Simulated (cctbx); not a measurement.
# What bonding does to the structure factors of ScBi

ScBi (space group Fm3̄m, No. 225), a = 6.025 Å. Static structure factors of the conventional cell, from a density by PBE in GPAW (a 450 eV cutoff and 7 × 7 × 7 k-points), are set against those of free spherical atoms at the same places. The geometry is the one relaxed with PBE. The right panel gives the relative changes of the structure factors for X-rays and for electrons, without the weakest reflections.

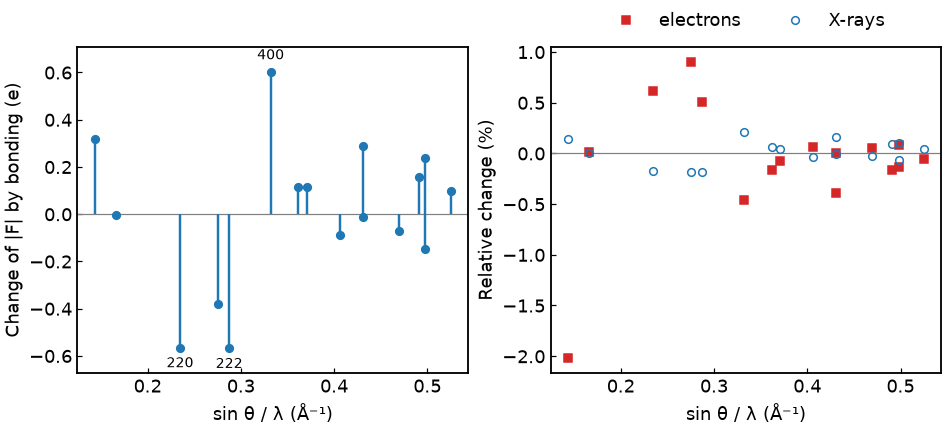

Among the reflections shown the largest change is on 400: |F| goes from 287.12 to 287.73 e, a change of +0.2 %. Electrons feel the nuclei and the electrons together, and at low angles the two nearly cancel, so the same change of density weighs more: for electrons the structure factor of 111 changes by −2.0 %, for X-rays by 0.1 %.

Whether ScBi takes this structure at room conditions isn't tested here.

Unless a measurement is named, the values are calculated.

Measured cost of this study's runs, whether or not they are used above (ScBi), on shared hosts:

| program | run | level | atoms | k-mesh | cutoff | hardware | wall time |
| --- | --- | --- | --- | --- | --- | --- | --- |
| GPAW | SCF and density | PBE | 2 | 7×7×7 | 450 eV | 4 MPI ranks of Arm Neoverse N1 | 13 s |
| cctbx | structure factors | – | – | – | – | 1 thread of Arm Neoverse N1 | 0.5 s |

Each time is that of one step. Some steps read the files of earlier runs, which need not all be listed here.
